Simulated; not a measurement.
## What a change does: single-point calculation on CH7AlN2

System: CH7AlN2.
Method of run A: RKS B3LYP-D4/def2-TZVPP.

The geometry comes from this level: PBE0-D4/def2-TZVP. Text and figures count atoms from 1; the logs count them from 0 in places.

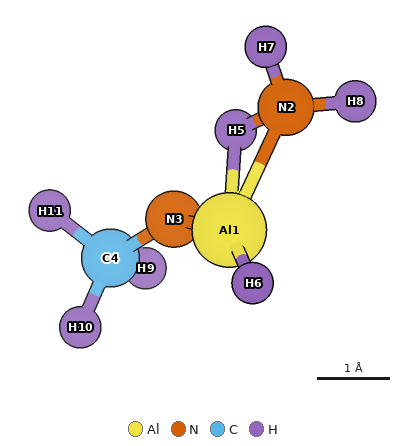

**Figure 1.** The input geometry (ball-and-stick view, seen at a tilt; atoms are numbered from 1 in the order of the input). Sticks mark near contacts.

The input, run A:
```yaml
crystal:
  periodic: [false, false, false]
  atoms:
    - {symbol: Al, position_ang: [-0.061449, -0.837053, 1.069608]}
    - {symbol: N, position_ang: [1.615546, -1.066344, 0.103052]}
    - {symbol: N, position_ang: [-0.407189, 0.337911, -0.110664]}
    - {symbol: C, position_ang: [-1.310403, 1.308703, -0.626455]}
    - {symbol: H, position_ang: [0.976313, -0.238836, -0.433828]}
    - {symbol: H, position_ang: [-0.395642, -1.686272, 2.356901]}
    - {symbol: H, position_ang: [2.494418, -0.731426, 0.476079]}
    - {symbol: H, position_ang: [1.793786, -1.883798, -0.465936]}
    - {symbol: H, position_ang: [-1.601705, 1.082821, -1.663112]}
    - {symbol: H, position_ang: [-2.244643, 1.402377, -0.055216]}
    - {symbol: H, position_ang: [-0.859232, 2.311916, -0.650327]}
basis:
  gaussian: {orbitals: def2-TZVPP}
hamiltonian: {xc: {name: B3LYP}, dispersion: d4}
```

Command:
```bash
dft run in.yaml --threads 4 --pin off --events-out ev --progress --plain --max-ram 9574MiB
```

Hardware: 4 threads of Arm Neoverse V1, 23 GiB of memory available, shared host.

Output (run A):
```
Functional definition: B3LYP
  parameter a0 = 0.2
  parameter ax = 0.72
  parameter ac = 0.81
  exchange = (1 - a0 - ax)*slater_x + ax*b88_x + a0*exact_x
  correlation = (1 - ac)*vwn_rpa_c + ac*lyp_c
1196 factors; their error is unknown
mean field evaluation 1: about -10711.5976 eV, gradient 9.4e1 eV
mean field evaluation 2: about -10585.4590 eV, gradient 2.0e2 eV
mean field evaluation 4: about -10729.1437 eV, gradient 2.4e1 eV
mean field evaluation 8: about -10730.2239 eV, gradient 2.0e-1 eV
mean field evaluation 16: about -10730.2267 eV, gradient 3.4e-4 eV
mean field -10730.22672739 eV, -394.3285590228 hartree, gradient 5.5e-5 eV, S^2 0.000000; 0 other end points of the search recorded, 0 dependent functions left out
reference -10730.22702800 eV, -394.3285700699 hartree; 20, 20 occupied and 213, 213 virtual orbitals, 1196 factors
Total energy: -10730.51449398 eV, -394.3391342496 hartree
```

For run B the input was changed thus:
```diff
-    - {symbol: Al, position_ang: [-0.061449, -0.837053, 1.069608]}
-    - {symbol: N, position_ang: [1.615546, -1.066344, 0.103052]}
-    - {symbol: N, position_ang: [-0.407189, 0.337911, -0.110664]}
-    - {symbol: C, position_ang: [-1.310403, 1.308703, -0.626455]}
-    - {symbol: H, position_ang: [0.976313, -0.238836, -0.433828]}
-    - {symbol: H, position_ang: [-0.395642, -1.686272, 2.356901]}
-    - {symbol: H, position_ang: [2.494418, -0.731426, 0.476079]}
-    - {symbol: H, position_ang: [1.793786, -1.883798, -0.465936]}
-    - {symbol: H, position_ang: [-1.601705, 1.082821, -1.663112]}
-    - {symbol: H, position_ang: [-2.244643, 1.402377, -0.055216]}
-    - {symbol: H, position_ang: [-0.859232, 2.311916, -0.650327]}
+    - {symbol: Al, position_ang: [-0.096536, -0.739492, 0.975943]}
+    - {symbol: N, position_ang: [1.682524, -1.128676, 0.129588]}
+    - {symbol: N, position_ang: [-0.494908, 0.429771, -0.157911]}
+    - {symbol: C, position_ang: [-1.443851, 1.380729, -0.615308]}
+    - {symbol: H, position_ang: [1.440619, -0.407450, -0.572461]}
+    - {symbol: H, position_ang: [-0.304014, -1.656099, 2.251026]}
+    - {symbol: H, position_ang: [2.531657, -0.872060, 0.620289]}
+    - {symbol: H, position_ang: [1.831473, -2.024042, -0.321850]}
+    - {symbol: H, position_ang: [-1.760659, 1.170529, -1.649342]}
+    - {symbol: H, position_ang: [-2.367956, 1.450039, -0.020236]}
+    - {symbol: H, position_ang: [-1.018550, 2.396751, -0.639635]}
```

How does run B compare with run A?

With the same method and basis, run B lies 3.2 kcal/mol lower.

Output (run B):
```
Functional definition: B3LYP
  parameter a0 = 0.2
  parameter ax = 0.72
  parameter ac = 0.81
  exchange = (1 - a0 - ax)*slater_x + ax*b88_x + a0*exact_x
  correlation = (1 - ac)*vwn_rpa_c + ac*lyp_c
1196 factors; their error is unknown
mean field evaluation 1: about -10710.2603 eV, gradient 9.7e1 eV
mean field evaluation 2: about -10568.0809 eV, gradient 1.9e2 eV
mean field evaluation 4: about -10729.5649 eV, gradient 2.1e1 eV
mean field evaluation 8: about -10730.3662 eV, gradient 1.9e-1 eV
mean field evaluation 16: about -10730.3699 eV, gradient 3.9e-4 eV
mean field -10730.36990322 eV, -394.3338206372 hartree, gradient 2.1e-5 eV, S^2 0.000000; 0 other end points of the search recorded, 0 dependent functions left out
reference -10730.37020485 eV, -394.3338317220 hartree; 20, 20 occupied and 213, 213 virtual orbitals, 1196 factors
Total energy: -10730.65160933 eV, -394.3441731459 hartree
```

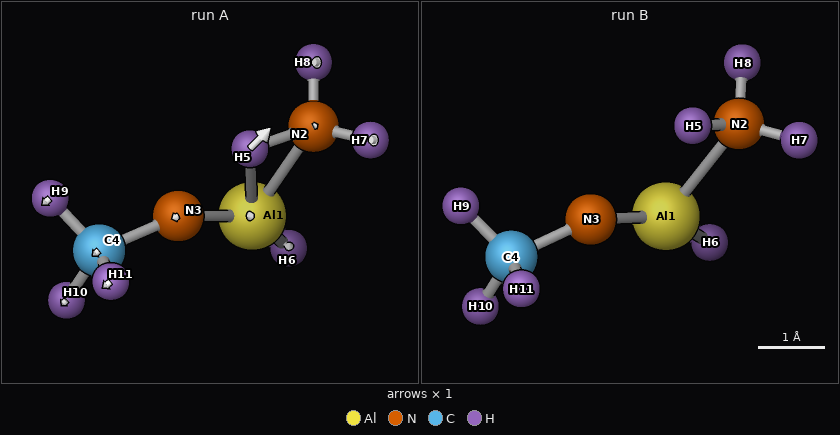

**Figure 2.** The two input geometries at one scale (ball-and-stick view, seen at a tilt). The white arrows on the first give the shifts of the atoms after the best rigid fit, at true length. The atom that moves furthest after the best rigid fit is H5 (0.51 Å). Largest moves by element: H 0.51 Å, C 0.15 Å, Al 0.14 Å, N 0.14 Å. Among the contacts that change: Al1–H5 1.922 → 2.207 Å, N2–H5 1.175 → 1.035 Å, Al1–N2 1.949 → 2.008 Å, Al1–N3 1.701 → 1.677 Å.

The two runs side by side:

| quantity | run A | run B |
| --- | --- | --- |
| outcome | converged | converged |
| total energy (hartree) | −394.339134 | −394.344173 |
| basis functions | 233 | 233 |
| wall time (shared host) | 1.8 s | 1.8 s |
